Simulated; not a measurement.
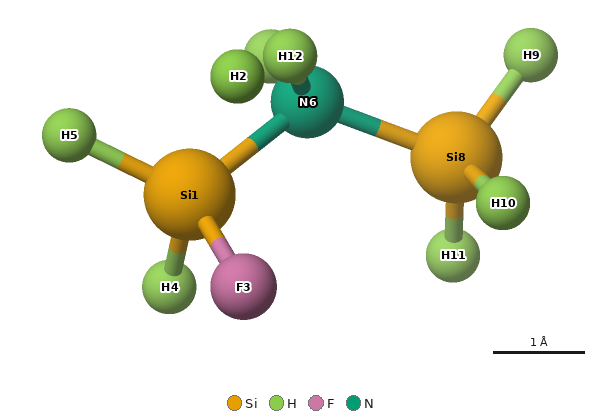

Fig. 1: The structure as given in the input (ball-and-stick view, seen at a tilt; atoms are numbered from 1 in the order of the input).

**Molecular dynamics of Si2NH8F (part 1 of 4)**

- system: Si2NH8F
- method: RKS CAM-B3LYP/def2-SVP

It belongs to a series of runs on one base structure; here: dynamics from the highest image of the converged band. Figures and captions count atoms from 1; the log counts them from 0 in places.

What the program printed:
```
Engine: dft, aarch64-unknown-linux-gnu
Functional definition: CAM-B3LYP
  parameter alpha = 0.19
  parameter beta = 0.46
  parameter omega = 0.33/bohr
  parameter ac = 0.81
  exchange = (1 - alpha - beta)*b88_x + beta*b88_x_sr(omega) + alpha*exact_x + beta*exact_x_lr(omega)
  correlation = (1 - ac)*vwn5_c + ac*lyp_c
1085 factors; integrals over basis functions are off by at most 3.6e-4 eV
412 factors; integrals over basis functions are off by at most 5.7e-7 eV
mean field evaluation 1: about -20078.6006 eV, gradient 4.8e1 eV
mean field evaluation 2: about -20076.5247 eV, gradient 5.8e1 eV
mean field evaluation 4: about -20082.6207 eV, gradient 6.6e-1 eV
mean field evaluation 8: about -20082.6272 eV, gradient 1.2e-2 eV
mean field -20082.62720473 eV, -738.0229372802 hartree, gradient 2.8e-5 eV, S^2 0.000000; 0 other end points of the search recorded, 0 dependent functions left out
the calculation of the forces begins
reference -20082.62734179 eV, -738.0229423169 hartree; 26, 26 occupied and 78, 78 virtual orbitals, 1085 factors
md step     0: t =     0.00 fs  T =   300.0 K  F+E_penalty+E_count = -20082.62720473 eV  E_kin = 0.387780 eV  conserved = -20082.23942473 eV  (24 SCF iters)
these checks for a lower state are left out or cut short: starts, cluster_reference, orbital_swaps, neighbouring_geometries, increment
1085 factors; integrals over basis functions are off by at most 3.6e-4 eV
412 factors; integrals over basis functions are off by at most 5.7e-7 eV
mean field evaluation 16: about -20082.6176 eV, gradient 2.2e-3 eV
mean field -20082.62275628 eV, -738.0227738027 hartree, gradient 3.5e-5 eV, S^2 0.000000; 0 other end points of the search recorded, 0 dependent functions left out
the calculation of the forces begins
reference -20082.62289338 eV, -738.0227788408 hartree; 26, 26 occupied and 78, 78 virtual orbitals, 1085 factors
md step     1: t =     0.50 fs  T =   296.6 K  F+E_penalty+E_count = -20082.62275628 eV  E_kin = 0.383344 eV  conserved = -20082.23941196 eV  (26 SCF iters)
[... from here on the SCF iterations and repeated set-up lines of each step are left out, up to the last step ...]
md step     2: t =     1.00 fs  T =   286.9 K  F+E_penalty+E_count = -20082.61017399 eV  E_kin = 0.370822 eV  conserved = -20082.23935153 eV  (26 SCF iters)
md step     3: t =     1.50 fs  T =   271.7 K  F+E_penalty+E_count = -20082.59046801 eV  E_kin = 0.351218 eV  conserved = -20082.23924991 eV  (26 SCF iters)
md step     4: t =     2.00 fs  T =   252.3 K  F+E_penalty+E_count = -20082.56529737 eV  E_kin = 0.326178 eV  conserved = -20082.23911906 eV  (26 SCF iters)
md step     5: t =     2.50 fs  T =   230.4 K  F+E_penalty+E_count = -20082.53677938 eV  E_kin = 0.297804 eV  conserved = -20082.23897512 eV  (26 SCF iters)
md step     6: t =     3.00 fs  T =   207.6 K  F+E_penalty+E_count = -20082.50723292 eV  E_kin = 0.268397 eV  conserved = -20082.23883550 eV  (26 SCF iters)
md step     7: t =     3.50 fs  T =   185.8 K  F+E_penalty+E_count = -20082.47889393 eV  E_kin = 0.240175 eV  conserved = -20082.23871865 eV  (26 SCF iters)
md step     8: t =     4.00 fs  T =   166.3 K  F+E_penalty+E_count = -20082.45363699 eV  E_kin = 0.214999 eV  conserved = -20082.23863803 eV  (26 SCF iters)
md step     9: t =     4.50 fs  T =   150.2 K  F+E_penalty+E_count = -20082.43275740 eV  E_kin = 0.194156 eV  conserved = -20082.23860142 eV  (23 SCF iters)
md step    10: t =     5.00 fs  T =   137.9 K  F+E_penalty+E_count = -20082.41684487 eV  E_kin = 0.178235 eV  conserved = -20082.23861001 eV  (22 SCF iters)
md step    11: t =     5.50 fs  T =   129.3 K  F+E_penalty+E_count = -20082.40576912 eV  E_kin = 0.167112 eV  conserved = -20082.23865710 eV  (23 SCF iters)
md step    12: t =     6.00 fs  T =   123.8 K  F+E_penalty+E_count = -20082.39878185 eV  E_kin = 0.160051 eV  conserved = -20082.23873103 eV  (24 SCF iters)
md step    13: t =     6.50 fs  T =   120.6 K  F+E_penalty+E_count = -20082.39470655 eV  E_kin = 0.155890 eV  conserved = -20082.23881616 eV  (24 SCF iters)
md step    14: t =     7.00 fs  T =   118.6 K  F+E_penalty+E_count = -20082.39218308 eV  E_kin = 0.153286 eV  conserved = -20082.23889661 eV  (24 SCF iters)
md step    15: t =     7.50 fs  T =   116.8 K  F+E_penalty+E_count = -20082.38991857 eV  E_kin = 0.150960 eV  conserved = -20082.23895881 eV  (23 SCF iters)
md step    16: t =     8.00 fs  T =   114.4 K  F+E_penalty+E_count = -20082.38690320 eV  E_kin = 0.147910 eV  conserved = -20082.23899277 eV  (23 SCF iters)
md step    17: t =     8.50 fs  T =   111.1 K  F+E_penalty+E_count = -20082.38256375 eV  E_kin = 0.143569 eV  conserved = -20082.23899519 eV  (23 SCF iters)
md step    18: t =     9.00 fs  T =   106.7 K  F+E_penalty+E_count = -20082.37682988 eV  E_kin = 0.137862 eV  conserved = -20082.23896764 eV  (24 SCF iters)
md step    19: t =     9.50 fs  T =   101.5 K  F+E_penalty+E_count = -20082.37011485 eV  E_kin = 0.131199 eV  conserved = -20082.23891539 eV  (25 SCF iters)
md step    20: t =    10.00 fs  T =    96.2 K  F+E_penalty+E_count = -20082.36322084 eV  E_kin = 0.124372 eV  conserved = -20082.23884920 eV  (24 SCF iters)
md step    21: t =    10.50 fs  T =    91.6 K  F+E_penalty+E_count = -20082.35717865 eV  E_kin = 0.118399 eV  conserved = -20082.23878005 eV  (23 SCF iters)
md step    22: t =    11.00 fs  T =    88.5 K  F+E_penalty+E_count = -20082.35306342 eV  E_kin = 0.114343 eV  conserved = -20082.23871997 eV  (24 SCF iters)
md step    23: t =    11.50 fs  T =    87.5 K  F+E_penalty+E_count = -20082.35181048 eV  E_kin = 0.113133 eV  conserved = -20082.23867796 eV  (24 SCF iters)
md step    24: t =    12.00 fs  T =    89.3 K  F+E_penalty+E_count = -20082.35407284 eV  E_kin = 0.115414 eV  conserved = -20082.23865851 eV  (24 SCF iters)
md step    25: t =    12.50 fs  T =    94.0 K  F+E_penalty+E_count = -20082.36014614 eV  E_kin = 0.121484 eV  conserved = -20082.23866234 eV  (25 SCF iters)
md step    26: t =    13.00 fs  T =   101.6 K  F+E_penalty+E_count = -20082.36996845 eV  E_kin = 0.131284 eV  conserved = -20082.23868404 eV  (25 SCF iters)
md step    27: t =    13.50 fs  T =   111.8 K  F+E_penalty+E_count = -20082.38319847 eV  E_kin = 0.144484 eV  conserved = -20082.23871471 eV  (24 SCF iters)
md step    28: t =    14.00 fs  T =   124.2 K  F+E_penalty+E_count = -20082.39934906 eV  E_kin = 0.160604 eV  conserved = -20082.23874512 eV  (24 SCF iters)
md step    29: t =    14.50 fs  T =   138.6 K  F+E_penalty+E_count = -20082.41794249 eV  E_kin = 0.179177 eV  conserved = -20082.23876573 eV  (26 SCF iters)
md step    30: t =    15.00 fs  T =   154.6 K  F+E_penalty+E_count = -20082.43866005 eV  E_kin = 0.199890 eV  conserved = -20082.23877023 eV  (26 SCF iters)
md step    31: t =    15.50 fs  T =   172.3 K  F+E_penalty+E_count = -20082.46144439 eV  E_kin = 0.222686 eV  conserved = -20082.23875801 eV  (26 SCF iters)
md step    32: t =    16.00 fs  T =   191.7 K  F+E_penalty+E_count = -20082.48651876 eV  E_kin = 0.247782 eV  conserved = -20082.23873711 eV  (26 SCF iters)
md step    33: t =    16.50 fs  T =   213.2 K  F+E_penalty+E_count = -20082.51428262 eV  E_kin = 0.275555 eV  conserved = -20082.23872767 eV  (26 SCF iters)
md step    34: t =    17.00 fs  T =   236.9 K  F+E_penalty+E_count = -20082.54504006 eV  E_kin = 0.306277 eV  conserved = -20082.23876341 eV  (26 SCF iters)
md step    35: t =    17.50 fs  T =   262.8 K  F+E_penalty+E_count = -20082.57853666 eV  E_kin = 0.339644 eV  conserved = -20082.23889289 eV  (27 SCF iters)
md step    36: t =    18.00 fs  T =   289.5 K  F+E_penalty+E_count = -20082.61333662 eV  E_kin = 0.374174 eV  conserved = -20082.23916262 eV  (26 SCF iters)
md step    37: t =    18.50 fs  T =   314.7 K  F+E_penalty+E_count = -20082.64629464 eV  E_kin = 0.406720 eV  conserved = -20082.23957509 eV  (26 SCF iters)
md step    38: t =    19.00 fs  T =   334.8 K  F+E_penalty+E_count = -20082.67278913 eV  E_kin = 0.432788 eV  conserved = -20082.24000106 eV  (26 SCF iters)
md step    39: t =    19.50 fs  T =   347.2 K  F+E_penalty+E_count = -20082.68892738 eV  E_kin = 0.448829 eV  conserved = -20082.24009874 eV  (26 SCF iters)
md step    40: t =    20.00 fs  T =   353.6 K  F+E_penalty+E_count = -20082.69656100 eV  E_kin = 0.457117 eV  conserved = -20082.23944394 eV  (26 SCF iters)
md step    41: t =    20.50 fs  T =   364.1 K  F+E_penalty+E_count = -20082.70866294 eV  E_kin = 0.470574 eV  conserved = -20082.23808860 eV  (25 SCF iters)
md step    42: t =    21.00 fs  T =   394.5 K  F+E_penalty+E_count = -20082.74705996 eV  E_kin = 0.509982 eV  conserved = -20082.23707799 eV  (25 SCF iters)
md step    43: t =    21.50 fs  T =   455.8 K  F+E_penalty+E_count = -20082.82677629 eV  E_kin = 0.589166 eV  conserved = -20082.23760995 eV  (26 SCF iters)
md step    44: t =    22.00 fs  T =   541.8 K  F+E_penalty+E_count = -20082.93966552 eV  E_kin = 0.700267 eV  conserved = -20082.23939838 eV  (26 SCF iters)
md step    45: t =    22.50 fs  T =   632.6 K  F+E_penalty+E_count = -20083.05869360 eV  E_kin = 0.817720 eV  conserved = -20082.24097320 eV  (26 SCF iters)
md step    46: t =    23.00 fs  T =   709.8 K  F+E_penalty+E_count = -20083.15886950 eV  E_kin = 0.917452 eV  conserved = -20082.24141757 eV  (26 SCF iters)
md step    47: t =    23.50 fs  T =   766.4 K  F+E_penalty+E_count = -20083.23150233 eV  E_kin = 0.990629 eV  conserved = -20082.24087330 eV  (26 SCF iters)
md step    48: t =    24.00 fs  T =   807.3 K  F+E_penalty+E_count = -20083.28335502 eV  E_kin = 1.043467 eV  conserved = -20082.23988836 eV  (26 SCF iters)
md step    49: t =    24.50 fs  T =   843.2 K  F+E_penalty+E_count = -20083.32886406 eV  E_kin = 1.089962 eV  conserved = -20082.23890187 eV  (26 SCF iters)
md step    50: t =    25.00 fs  T =   885.8 K  F+E_penalty+E_count = -20083.38319942 eV  E_kin = 1.145040 eV  conserved = -20082.23815927 eV  (26 SCF iters)
md step    51: t =    25.50 fs  T =   944.0 K  F+E_penalty+E_count = -20083.45802518 eV  E_kin = 1.220215 eV  conserved = -20082.23780996 eV  (26 SCF iters)
md step    52: t =    26.00 fs  T =  1021.9 K  F+E_penalty+E_count = -20083.55886868 eV  E_kin = 1.320877 eV  conserved = -20082.23799188 eV  (25 SCF iters)
md step    53: t =    26.50 fs  T =  1117.2 K  F+E_penalty+E_count = -20083.68290982 eV  E_kin = 1.444064 eV  conserved = -20082.23884548 eV  (25 SCF iters)
md step    54: t =    27.00 fs  T =  1219.8 K  F+E_penalty+E_count = -20083.81710223 eV  E_kin = 1.576701 eV  conserved = -20082.24040086 eV  (25 SCF iters)
md step    55: t =    27.50 fs  T =  1312.3 K  F+E_penalty+E_count = -20083.93852034 eV  E_kin = 1.696249 eV  conserved = -20082.24227130 eV  (25 SCF iters)
md step    56: t =    28.00 fs  T =  1375.7 K  F+E_penalty+E_count = -20084.02148840 eV  E_kin = 1.778212 eV  conserved = -20082.24327648 eV  (25 SCF iters)
md step    57: t =    28.50 fs  T =  1403.5 K  F+E_penalty+E_count = -20084.05595280 eV  E_kin = 1.814124 eV  conserved = -20082.24182914 eV  (25 SCF iters)
md step    58: t =    29.00 fs  T =  1416.0 K  F+E_penalty+E_count = -20084.06857694 eV  E_kin = 1.830282 eV  conserved = -20082.23829463 eV  (25 SCF iters)
md step    59: t =    29.50 fs  T =  1451.4 K  F+E_penalty+E_count = -20084.11272265 eV  E_kin = 1.876104 eV  conserved = -20082.23661883 eV  (26 SCF iters)
md step    60: t =    30.00 fs  T =  1526.4 K  F+E_penalty+E_count = -20084.21219818 eV  E_kin = 1.972981 eV  conserved = -20082.23921677 eV  (24 SCF iters)
md step    61: t =    30.50 fs  T =  1614.3 K  F+E_penalty+E_count = -20084.32934634 eV  E_kin = 2.086598 eV  conserved = -20082.24274818 eV  (25 SCF iters)
md step    62: t =    31.00 fs  T =  1675.7 K  F+E_penalty+E_count = -20084.40978334 eV  E_kin = 2.166000 eV  conserved = -20082.24378380 eV  (25 SCF iters)
md step    63: t =    31.50 fs  T =  1694.6 K  F+E_penalty+E_count = -20084.43295669 eV  E_kin = 2.190409 eV  conserved = -20082.24254782 eV  (25 SCF iters)
md step    64: t =    32.00 fs  T =  1681.1 K  F+E_penalty+E_count = -20084.41359169 eV  E_kin = 2.172959 eV  conserved = -20082.24063242 eV  (25 SCF iters)
md step    65: t =    32.50 fs  T =  1655.9 K  F+E_penalty+E_count = -20084.37948669 eV  E_kin = 2.140421 eV  conserved = -20082.23906562 eV  (26 SCF iters)
md step    66: t =    33.00 fs  T =  1637.5 K  F+E_penalty+E_count = -20084.35484742 eV  E_kin = 2.116652 eV  conserved = -20082.23819551 eV  (26 SCF iters)
md step    67: t =    33.50 fs  T =  1636.6 K  F+E_penalty+E_count = -20084.35357506 eV  E_kin = 2.115495 eV  conserved = -20082.23808004 eV  (26 SCF iters)
md step    68: t =    34.00 fs  T =  1654.7 K  F+E_penalty+E_count = -20084.37760461 eV  E_kin = 2.138876 eV  conserved = -20082.23872817 eV  (26 SCF iters)
md step    69: t =    34.50 fs  T =  1683.8 K  F+E_penalty+E_count = -20084.41666540 eV  E_kin = 2.176540 eV  conserved = -20082.24012586 eV  (26 SCF iters)
md step    70: t =    35.00 fs  T =  1707.5 K  F+E_penalty+E_count = -20084.44916684 eV  E_kin = 2.207151 eV  conserved = -20082.24201544 eV  (26 SCF iters)
md step    71: t =    35.50 fs  T =  1705.1 K  F+E_penalty+E_count = -20084.44748311 eV  E_kin = 2.203991 eV  conserved = -20082.24349210 eV  (25 SCF iters)
md step    72: t =    36.00 fs  T =  1663.4 K  F+E_penalty+E_count = -20084.39301498 eV  E_kin = 2.150087 eV  conserved = -20082.24292833 eV  (25 SCF iters)
md step    73: t =    36.50 fs  T =  1593.7 K  F+E_penalty+E_count = -20084.29963743 eV  E_kin = 2.060053 eV  conserved = -20082.23958458 eV  (26 SCF iters)
md step    74: t =    37.00 fs  T =  1534.6 K  F+E_penalty+E_count = -20084.21994474 eV  E_kin = 1.983578 eV  conserved = -20082.23636689 eV  (25 SCF iters)
md step    75: t =    37.50 fs  T =  1519.0 K  F+E_penalty+E_count = -20084.20077833 eV  E_kin = 1.963418 eV  conserved = -20082.23736007 eV  (25 SCF iters)
md step    76: t =    38.00 fs  T =  1537.2 K  F+E_penalty+E_count = -20084.22806040 eV  E_kin = 1.986972 eV  conserved = -20082.24108804 eV  (26 SCF iters)
md step    77: t =    38.50 fs  T =  1549.7 K  F+E_penalty+E_count = -20084.24630003 eV  E_kin = 2.003162 eV  conserved = -20082.24313800 eV  (25 SCF iters)
md step    78: t =    39.00 fs  T =  1530.3 K  F+E_penalty+E_count = -20084.22047570 eV  E_kin = 1.978035 eV  conserved = -20082.24244115 eV  (25 SCF iters)
md step    79: t =    39.50 fs  T =  1482.1 K  F+E_penalty+E_count = -20084.15620736 eV  E_kin = 1.915715 eV  conserved = -20082.24049242 eV  (25 SCF iters)
md step    80: t =    40.00 fs  T =  1425.1 K  F+E_penalty+E_count = -20084.08074280 eV  E_kin = 1.842089 eV  conserved = -20082.23865366 eV  (26 SCF iters)
md step    81: t =    40.50 fs  T =  1380.5 K  F+E_penalty+E_count = -20084.02194800 eV  E_kin = 1.784458 eV  conserved = -20082.23748997 eV  (26 SCF iters)
md step    82: t =    41.00 fs  T =  1362.4 K  F+E_penalty+E_count = -20083.99816463 eV  E_kin = 1.761046 eV  conserved = -20082.23711830 eV  (26 SCF iters)
md step    83: t =    41.50 fs  T =  1375.4 K  F+E_penalty+E_count = -20084.01534465 eV  E_kin = 1.777801 eV  conserved = -20082.23754375 eV  (25 SCF iters)
md step    84: t =    42.00 fs  T =  1414.1 K  F+E_penalty+E_count = -20084.06664029 eV  E_kin = 1.827876 eV  conserved = -20082.23876387 eV  (26 SCF iters)
md step    85: t =    42.50 fs  T =  1463.9 K  F+E_penalty+E_count = -20084.13284061 eV  E_kin = 1.892200 eV  conserved = -20082.24064055 eV  (25 SCF iters)
md step    86: t =    43.00 fs  T =  1503.2 K  F+E_penalty+E_count = -20084.18562371 eV  E_kin = 1.943078 eV  conserved = -20082.24254574 eV  (25 SCF iters)
md step    87: t =    43.50 fs  T =  1512.9 K  F+E_penalty+E_count = -20084.19866312 eV  E_kin = 1.955618 eV  conserved = -20082.24304522 eV  (24 SCF iters)
md step    88: t =    44.00 fs  T =  1492.1 K  F+E_penalty+E_count = -20084.16942521 eV  E_kin = 1.928670 eV  conserved = -20082.24075518 eV  (25 SCF iters)
md step    89: t =    44.50 fs  T =  1469.1 K  F+E_penalty+E_count = -20084.13612546 eV  E_kin = 1.898994 eV  conserved = -20082.23713155 eV  (25 SCF iters)
md step    90: t =    45.00 fs  T =  1482.0 K  F+E_penalty+E_count = -20084.15229270 eV  E_kin = 1.915666 eV  conserved = -20082.23662686 eV  (25 SCF iters)
md step    91: t =    45.50 fs  T =  1535.6 K  F+E_penalty+E_count = -20084.22496841 eV  E_kin = 1.984895 eV  conserved = -20082.24007294 eV  (26 SCF iters)
md step    92: t =    46.00 fs  T =  1594.1 K  F+E_penalty+E_count = -20084.30373775 eV  E_kin = 2.060550 eV  conserved = -20082.24318785 eV  (25 SCF iters)
md step    93: t =    46.50 fs  T =  1621.2 K  F+E_penalty+E_count = -20084.33896281 eV  E_kin = 2.095503 eV  conserved = -20082.24345964 eV  (24 SCF iters)
md step    94: t =    47.00 fs  T =  1608.7 K  F+E_penalty+E_count = -20084.32121223 eV  E_kin = 2.079373 eV  conserved = -20082.24183931 eV  (25 SCF iters)
md step    95: t =    47.50 fs  T =  1571.8 K  F+E_penalty+E_count = -20084.27165002 eV  E_kin = 2.031745 eV  conserved = -20082.23990533 eV  (25 SCF iters)
md step    96: t =    48.00 fs  T =  1532.1 K  F+E_penalty+E_count = -20084.21892747 eV  E_kin = 1.980446 eV  conserved = -20082.23848120 eV  (25 SCF iters)
md step    97: t =    48.50 fs  T =  1506.6 K  F+E_penalty+E_count = -20084.18524362 eV  E_kin = 1.947448 eV  conserved = -20082.23779575 eV  (25 SCF iters)
md step    98: t =    49.00 fs  T =  1503.7 K  F+E_penalty+E_count = -20084.18155008 eV  E_kin = 1.943677 eV  conserved = -20082.23787272 eV  (26 SCF iters)
md step    99: t =    49.50 fs  T =  1522.4 K  F+E_penalty+E_count = -20084.20659718 eV  E_kin = 1.967879 eV  conserved = -20082.23871851 eV  (25 SCF iters)
md step   100: t =    50.00 fs  T =  1552.4 K  F+E_penalty+E_count = -20084.24696816 eV  E_kin = 2.006691 eV  conserved = -20082.24027693 eV  (25 SCF iters)
md step   101: t =    50.50 fs  T =  1575.6 K  F+E_penalty+E_count = -20084.27880114 eV  E_kin = 2.036647 eV  conserved = -20082.24215453 eV  (26 SCF iters)
md step   102: t =    51.00 fs  T =  1572.1 K  F+E_penalty+E_count = -20084.27530395 eV  E_kin = 2.032089 eV  conserved = -20082.24321464 eV  (25 SCF iters)
md step   103: t =    51.50 fs  T =  1534.2 K  F+E_penalty+E_count = -20084.22492568 eV  E_kin = 1.983095 eV  conserved = -20082.24183038 eV  (25 SCF iters)
md step   104: t =    52.00 fs  T =  1481.9 K  F+E_penalty+E_count = -20084.15354805 eV  E_kin = 1.915445 eV  conserved = -20082.23810265 eV  (25 SCF iters)
md step   105: t =    52.50 fs  T =  1456.1 K  F+E_penalty+E_count = -20084.11803290 eV  E_kin = 1.882136 eV  conserved = -20082.23589714 eV  (25 SCF iters)
md step   106: t =    53.00 fs  T =  1479.2 K  F+E_penalty+E_count = -20084.15017832 eV  E_kin = 1.912006 eV  conserved = -20082.23817260 eV  (25 SCF iters)
md step   107: t =    53.50 fs  T =  1528.3 K  F+E_penalty+E_count = -20084.21729138 eV  E_kin = 1.975426 eV  conserved = -20082.24186498 eV  (25 SCF iters)
md step   108: t =    54.00 fs  T =  1562.6 K  F+E_penalty+E_count = -20084.26302774 eV  E_kin = 2.019859 eV  conserved = -20082.24316894 eV  (25 SCF iters)
md step   109: t =    54.50 fs  T =  1563.3 K  F+E_penalty+E_count = -20084.26275586 eV  E_kin = 2.020705 eV  conserved = -20082.24205119 eV  (25 SCF iters)
md step   110: t =    55.00 fs  T =  1538.7 K  F+E_penalty+E_count = -20084.22900766 eV  E_kin = 1.988866 eV  conserved = -20082.24014204 eV  (27 SCF iters)
md step   111: t =    55.50 fs  T =  1509.0 K  F+E_penalty+E_count = -20084.18913069 eV  E_kin = 1.950572 eV  conserved = -20082.23855915 eV  (27 SCF iters)
md step   112: t =    56.00 fs  T =  1492.9 K  F+E_penalty+E_count = -20084.16735241 eV  E_kin = 1.929663 eV  conserved = -20082.23768945 eV  (26 SCF iters)
```

Run time: the CAM-B3LYP/def2-SVP dynamics run behind this (12 atoms in its input) took 3.7 min on 4 threads of Arm Neoverse V2, with a peak memory of 0.27 GiB. Launch command: `dft run input.yaml --threads 4 --pin off --max-ram 5120MiB --backend cpu --events-out ev --progress --plain --runs-dir out`. The host was shared, so the time is rough. The program was a development build.
